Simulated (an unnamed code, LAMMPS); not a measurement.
# Glassy 64SiO2-25B2O3-6MgO-6Na2O (mol %) (124 atoms): a short ab initio trajectory, part 3 of 3

How do the atoms of glassy 64SiO2-25B2O3-6MgO-6Na2O (mol %) (124 atoms) move, and what local order do they keep?

unnamed code; Kohn-Sham DFT, LDA, PAW (set soft_2), plane waves.

The cell: 23 Si, 18 B, 2 Mg, 4 Na and 77 O. The quench rate of 50 K/ps is orders of magnitude faster than experiment. The starting topology of bonds comes from the classical model. Sampling is at Γ alone, for a cell whose shortest periodic width is 12 Å.

So far, density (g/cm³): step 5 (distances and neighbours late in the run) 2.35.

## (6) Single point at the last frame

The last frame is solved once more, with the analyses that the dynamics left out.

File input.yaml:

```yaml
crystal:
  lattice:
    - [11.6129, 0.0, 0.0]
    - [0.0, 11.6129, 0.0]
    - [0.0, 0.0, 11.6129]
  atoms:
    - { symbol: Si, position: [0.6751, 0.38602, 0.45823] }
    - { symbol: Si, position: [0.08469, 0.84216, 0.86764] }
    - { symbol: Si, position: [0.88561, 0.42888, 0.21228] }
    - { symbol: Si, position: [0.01607, 0.68909, 0.04455] }
    - { symbol: Si, position: [0.43937, 0.72536, 0.45796] }
    - { symbol: Si, position: [0.67824, 0.82913, 0.88167] }
    - { symbol: Si, position: [0.50399, 0.70027, 0.77136] }
    - { symbol: Si, position: [0.0902, 0.50508, 0.58064] }
    - { symbol: Si, position: [0.32924, 0.41847, 0.87902] }
    - { symbol: Si, position: [0.03172, 0.09188, 0.5433] }
    - { symbol: Si, position: [0.4285, 0.36712, 0.13305] }
    - { symbol: Si, position: [0.18342, 0.78148, 0.35238] }
    - { symbol: Si, position: [0.08207, 0.3457, 0.7994] }
    - { symbol: Si, position: [0.40089, 0.07379, 0.77123] }
    - { symbol: Si, position: [0.82759, 0.6703, 0.23364] }
    - { symbol: Si, position: [0.82073, 0.21464, 0.61375] }
    - { symbol: Si, position: [0.24684, 0.9787, 0.18522] }
    - { symbol: Si, position: [0.2439, 0.63933, 0.77322] }
    - { symbol: Si, position: [0.48552, 0.02527, 0.31159] }
    - { symbol: Si, position: [0.10928, 0.519, 0.32286] }
    - { symbol: Si, position: [0.85108, 0.60364, 0.48316] }
    - { symbol: Si, position: [0.57675, 0.78879, 0.23111] }
    - { symbol: Si, position: [0.51868, 0.93666, 0.5641] }
    - { symbol: B, position: [0.75137, 0.97498, 0.62562] }
    - { symbol: B, position: [0.9236, 0.35429, 0.96767] }
    - { symbol: B, position: [0.87733, 0.95717, 0.8605] }
    - { symbol: B, position: [0.8811, 0.99349, 0.21083] }
    - { symbol: B, position: [0.518, 0.29612, 0.80139] }
    - { symbol: B, position: [0.74903, 0.32336, 0.82743] }
    - { symbol: B, position: [0.50158, 0.77419, 0.99983] }
    - { symbol: B, position: [0.34467, 0.93626, 0.97734] }
    - { symbol: B, position: [0.52892, 0.54622, 0.58462] }
    [... 86 atom lines left out ...]
    - { symbol: O, position: [0.27689, 0.54884, 0.87315] }
    - { symbol: O, position: [0.95124, 0.92681, 0.28673] }
    - { symbol: O, position: [0.45006, 0.49677, 0.16161] }
    - { symbol: O, position: [0.51122, 0.7311, 0.12042] }
    - { symbol: O, position: [0.06052, 0.39524, 0.67023] }
    - { symbol: O, position: [0.1615, 0.26347, 0.31343] }
kpoints:
  mp_grid: { grid: [1, 1, 1] }
hamiltonian:
  xc: lda
scf:
  occupations: { method: fixed }
output:
  forces: true
  stress: true
  populations: true
  dos:
    method: { smearing: { sigma: 0.1 } }
    de: 0.1
    projected: { site_lists: { B: [B], Mg: [Mg], Na: [Na], O: [O], Si: [Si] } }
  eigenvalues: true
  write_density: true
  write_potential: true
  volumetric_format: npy
  elf: true
```

Command:

```
dft run input.yaml --threads 4 --pin off --max-ram 8192MiB --backend cpu --events-out ev --progress --plain --runs-dir out
```

Output:

```text
[...]
Crystal: 124 atoms, lattice volume = 1566.109 Å³
Basis set: ecut = 420 eV, 30647 PW (Γ)
Bands: 456, of which v1, the nominal top of the filled ones, is band 332 counted from 1 (331 counted from 0)
Symmetry: 1 space group operations
[...]
k-points: 1
[...]
SCF iter   1: F=—  HF=-69242.046018 eV  |F-HF|=—  |Δ(HF+E_count)|=         —  Δρ=1.33e-2  dr2=2.48e0  ethr=1.77e-3  ⟨swp⟩=5.0  Hψ=1741  notcnv=0  defer=122
[...]
SCF iter  11: F=-69241.284959 eV  HF=-69241.284959 eV  |F-HF|=2.76e-8  |Δ(HF+E_count)|=   5.68e-8  Δρ=6.09e-7  dr2=1.03e-8  ethr=1.51e-11  ⟨swp⟩=8.0  Hψ=2576  notcnv=0
SCF 1 converged in 11 iterations: F = -69241.284959 eV  dr2 = 1.03e-8
[...]
SCF converged after 11 iterations
Free energy (F): -69241.284959 eV
[...]
Internal energy: -69241.284959 eV  (E = F + TS)
E sigma→0 (E₀):  -69241.284959 eV
Fermi energy:    2.794953 eV
[...]
--- Forces (eV/Å), atoms counted from 1 ---
  atom   1  Si     1.99095906     0.34829515     0.22535575
  atom   2  Si     0.38914436     0.46606271     1.09498696
  atom   3  Si    -1.85940470     2.99005269    -2.71792440
  atom   4  Si     1.41981825     1.39822070    -1.24150118
  atom   5  Si    -2.52070465     0.86878518     1.43780280
  atom   6  Si    -0.95001381     0.38336294    -0.08305713
  atom   7  Si    -1.38174289    -1.19007275     1.10310155
  atom   8  Si    -0.44254853    -0.04201322     2.89641540
  atom   9  Si    -0.34094581    -1.73560218    -0.51989459
  atom  10  Si     0.98801633    -0.55165373    -1.32714471
  atom  11  Si    -0.03649505    -1.01133337    -0.58028214
  atom  12  Si     1.25380797     0.00641837     0.46634974
  atom  13  Si     0.47305986    -1.61673411    -1.67223705
  atom  14  Si    -0.83283131     0.15626686     0.98291817
[...]
atom 123  O      0.53433812     0.68090979    -0.61410884
  atom 124  O     -0.38737927    -1.89329526     0.96814611
  max |Σ_I F_I| component: 9.20e-5 eV/Å
--- Stress (GPa, compression-positive) ---
       -3.293696       1.436152      -1.107660
        1.436152      -3.805854       0.024334
       -1.107660       0.024334      -3.685081
  P = ⅓ Tr σ = -3.5949 GPa (-35.949 kbar)
--- Band table (eV) ---
[...]
--- Löwdin populations: 124 sites ---
  site symbol       q [e]
     0     Si      2.2793
     1     Si      2.2653
     2     Si      2.2853
[...]
123      O      6.4092
  spilling = 0.011264 (of n_electrons = 664.000000)
```

The job ended after 39 s (4 threads of Arm Neoverse V2, shared host; peak memory 2.2 GiB; 2.5 min of CPU time).

Read from the output:

```yaml
free_energy: -69241.2850 eV
free_energy_per_atom: -558.3975 eV/atom
scf_cycles: 11
pressure: -3.595 GPa
r_m_s_force_component: 0.8886 eV/Å
longest_force: 4.674 eV/Å
fermi_energy: 2.795 eV
spacing_of_highest_filled_and_lowest_empty_level: 3.86 eV
spilling_of_the_projection: 0.01126
```

Neighbours are counted within 2.08 Å (O-Si), 1.83 Å (O-B), 2.73 Å (O-Na), 2.58 Å (O-Mg), the cutoffs taken from the dynamics.

Length of the force by element and coordination:

```csv
element,coordination,atoms,mean length of the force (eV/Å),spread,least,most
B,all,18,1.70,0.87,0.686,4.67
B,3,14,1.67,0.914,0.908,4.67
B,4,4,1.80,0.685,0.686,2.54
Mg,all,2,0.475,0.0262,0.449,0.502
Mg,4,1,0.449,0,0.449,0.449
Mg,5,1,0.502,0,0.502,0.502
Na,all,4,0.657,0.332,0.318,1.18
Na,3,1,1.18,0,1.18,1.18
Na,4,3,0.485,0.167,0.318,0.714
O,all,77,1.12,0.649,0.192,3.69
O,2,60,1.13,0.672,0.192,3.69
O,3,14,1.16,0.593,0.276,2.34
O,4,3,0.947,0.343,0.546,1.38
Si,all,23,1.87,0.816,0.853,4.45
```

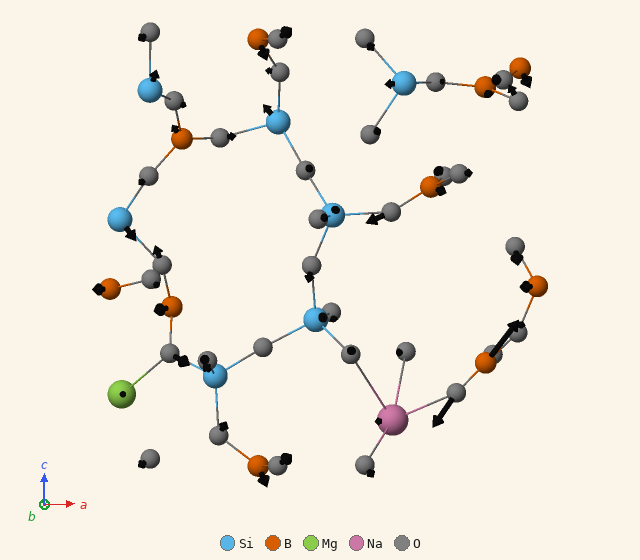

Forces as arrows; the longest in the cell is 4.67 eV/Å. Drawn is a slice 4 Å thick, seen along the normal of the ac plane. Bonds to atoms that aren't drawn are left out.

Löwdin charges by element and coordination (they lack the spilled electrons, 0.060 e an atom on average):

```csv
element,coordination,atoms,mean charge (e),spread,least,most
B,all,18,0.596,0.0438,0.490,0.645
B,3,14,0.611,0.0323,0.518,0.645
B,4,4,0.541,0.0336,0.490,0.579
Mg,all,2,1.65,0.0053,1.65,1.66
Mg,4,1,1.66,0,1.66,1.66
Mg,5,1,1.65,0,1.65,1.65
Na,all,4,0.815,0.0139,0.794,0.832
Na,3,1,0.821,0,0.821,0.821
Na,4,3,0.814,0.0156,0.794,0.832
O,all,77,-0.642,0.141,-0.990,-0.311
O,2,60,-0.629,0.133,-0.775,-0.311
O,3,14,-0.665,0.155,-0.980,-0.412
O,4,3,-0.790,0.143,-0.990,-0.660
Si,all,23,1.72,0.0316,1.61,1.77
```

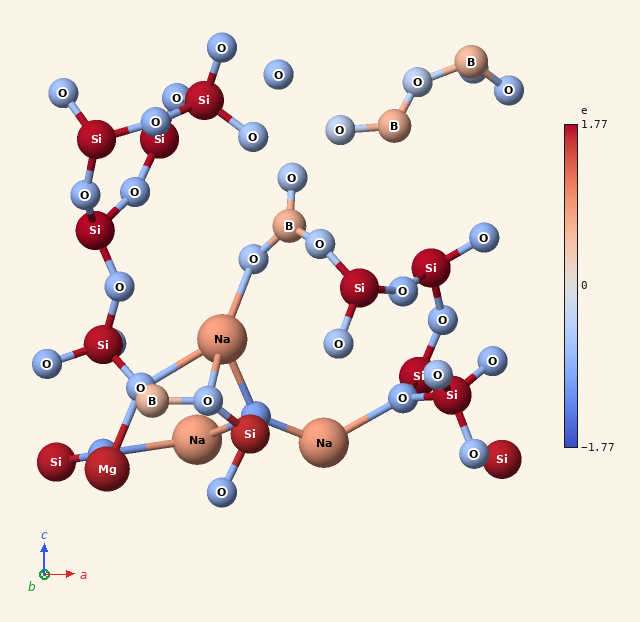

Atoms coloured by Löwdin charge. Drawn is a slice 4 Å thick, seen along the normal of the ac plane. Bonds to atoms that aren't drawn are left out.

Density of states as counts of states in windows of 1 eV (from the Fermi level), total and the larger projections:

```csv
from (eV),to (eV),total,O p,Si p,B p,O s
-18,-17,16.4,0.2,1.8,1.4,12.4
-17,-16,7.6,0.2,0.4,0.9,5.6
-16,-15,2.0,0.0,0.3,0.0,1.5
-15,-11,0.0,0.0,0.0,0.0,0.0
-11,-10,11.4,7.8,0.2,0.4,0.3
-10,-9,19.4,13.3,0.7,0.7,0.6
-9,-8,24.2,16.9,1.4,1.6,0.8
-8,-7,41.0,29.6,4.4,4.1,0.8
-7,-6,41.8,31.0,5.3,3.8,0.7
-6,-5,29.0,21.6,2.1,3.6,1.0
-5,-4,48.9,40.0,2.6,2.9,2.1
-4,-3,71.2,63.4,2.5,1.6,2.0
-3,-2,85.5,79.5,1.7,1.2,1.5
-2,-1,70.1,67.1,0.7,0.5,0.7
-1,0,17.4,16.5,0.2,0.2,0.1
0,1,2.0,2.0,0.0,0.0,0.0
1,3,0.0,0.0,0.0,0.0,0.0
3,4,1.9,0.1,0.1,0.1,0.4
4,5,2.2,0.2,0.2,0.4,0.3
```

With fixed occupations the program's Fermi level is the highest filled level; weight inside the gap is the broadening of levels at its edges.

Between -26 and -18 eV lie 152 more states.

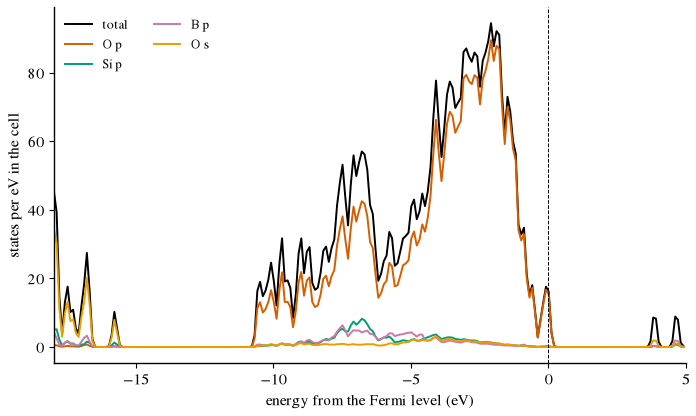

Total and projected density of states, with the broadening of the input.

The levels nearest the highest filled one (over half full), pooled over k-points and spins:

```csv
level less the highest filled one (eV),occupation
-0.774,2
-0.625,2
-0.536,2
-0.227,2
-0.0725,2
0,2
3.86,0
4.66,0
5.13,0
5.16,0
5.33,0
5.36,0
```

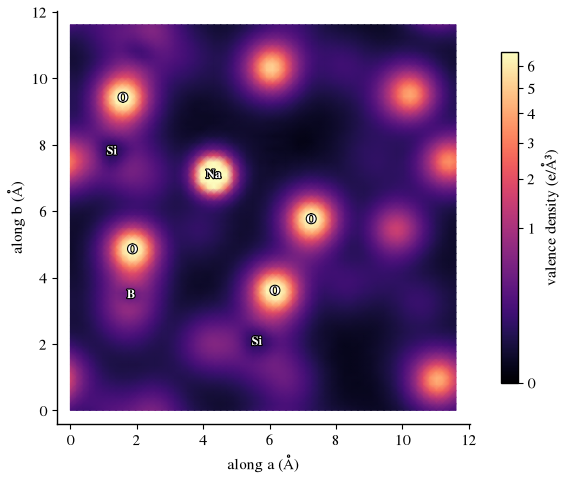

Valence density in the ab plane at fractional z = 0.323, with atoms of Si and B and Na and O within 0.2 Å of it. It is the smooth field of the valence electrons, not physical close to the nuclei. The map starts off the cell's origin, so that atoms lie inside it. The colour scale is stretched toward low values.

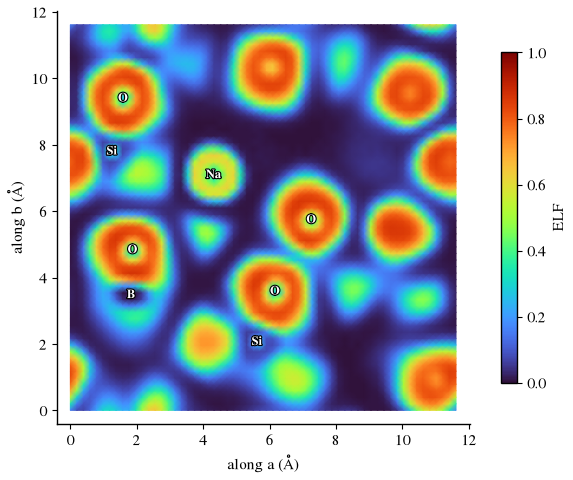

ELF in the ab plane at fractional z = 0.323, with atoms of Si and B and Na and O within 0.2 Å of it. It is the smooth field of the valence electrons, not physical close to the nuclei. The map starts off the cell's origin, so that atoms lie inside it.

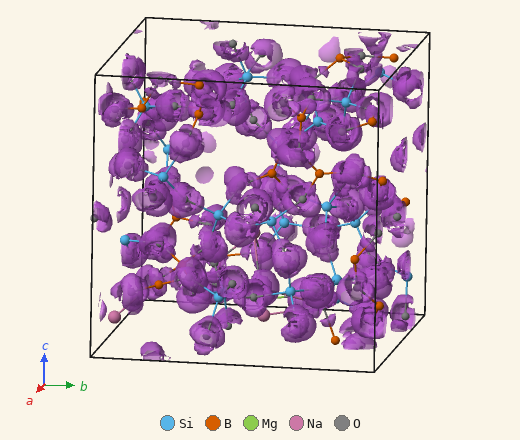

Surface of ELF = 0.81. Bonds to atoms that aren't drawn are left out.

Mean Löwdin charges: B +0.60, Mg +1.65, Na +0.82, O -0.64, Si +1.72 e (they miss 1.1 % of the electrons, so they add up to more than the cell's charge).

The surroundings of Si22, picked at random, nearest first, numbered as they follow in the input and with coordinates relative to it.

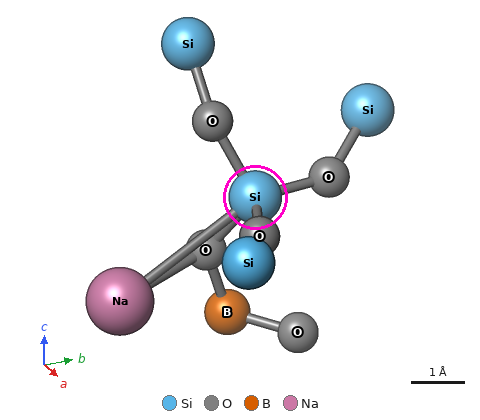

The atoms of the table, within 3.3 Å (arrows a, b, c point along x, y, z); some may hide others; the central atom is ringed.

```csv
atom,x,y,z,distance (Å),bonds,Löwdin charge (e),Fx,Fy,Fz (eV/Å)
Si22,0.00,0.00,0.00,0.00,4,1.73,-0.10,-1.09,-0.04
O86,-0.19,1.60,0.08,1.61,3,-0.78,0.12,0.89,0.21
O87,1.51,-0.55,-0.12,1.62,2,-0.75,0.31,0.08,0.53
O122,-0.76,-0.67,-1.29,1.64,4,-0.66,-0.21,0.34,-0.37
O83,-0.65,-0.62,1.40,1.66,2,-0.77,0.97,0.41,-2.08
B30,-0.87,-0.17,-2.69,2.83,4,0.53,-0.67,0.14,-0.08
O102,0.14,0.85,-2.86,2.99,3,-0.63,0.43,-0.56,-0.63
Si19,-1.06,2.75,0.93,3.09,4,1.72,0.61,0.96,0.08
Si5,-1.60,-0.74,2.63,3.17,4,1.73,-2.52,0.87,1.44
Si15,2.91,-1.38,0.03,3.22,4,1.73,-1.26,-1.00,-1.13
Na45,0.33,-2.90,-1.55,3.31,3,0.82,1.03,0.47,-0.34
```

The column of bonds counts only the pairs O-Si within 2.08 Å, O-B within 1.83 Å, O-Na within 2.73 Å, O-Mg within 2.58 Å; other neighbours, such as metal atoms beside each other in a compound, aren't counted, and periodic images can show an atom twice.

## (7) What came out

- mean temperature, second half: 342.4 K
- temperature swing, second half: 16.77 K
- free energy per atom: -558.3975 eV/atom
- pressure: -3.595 GPa
- r.m.s. force component: 0.8886 eV/Å
- gap (highest filled to lowest empty level): 3.86 eV
- wall time of the 3 DFT runs: 39 min

In words: Over the second half of 180 fs the temperature averages 342 K with swings of 17 K r.m.s. The count of bonds goes from 175 in the first frame to 174 in the last, by one set of cutoffs: 8 pairs passed out of them and 7 came within. The run spans 0.18 ps, too short for its means to be equilibrium values. Counting bonds as in the table, 78 % of B atoms have 3, 50 % of Mg atoms have 4 and as many 5, 75 % of Na atoms have 4 and 78 % of O atoms have 2 bonded neighbours. 95 % of the oxygens bridge two formers (Si and B) and 5 % are non-bridging. Filled and empty levels are parted by 3.86 eV (at Γ alone); a local or semilocal functional tends to put such gaps too low. In a disordered cell it changes from sample to sample, and tail or defect levels can set it.

What to keep in mind: The network of bonds at the start is that of the classical potential that made the cell; in DFT 8 of its 175 bonded pairs passed out of the cutoffs and 7 came within them. The pressure of -3.6 GPa is that of one thermal frame at a volume set beforehand, without the kinetic term.

[Logs are printed without paths, hosts, clocks, repeated set-up lines and the standing remarks that a program may print on its own settings, such as how far it seeks lower states.]

[Hosts, paths, dates, database ids (printed as entryN), source tags and the programs' standing remarks are cut or masked in the printed files.]
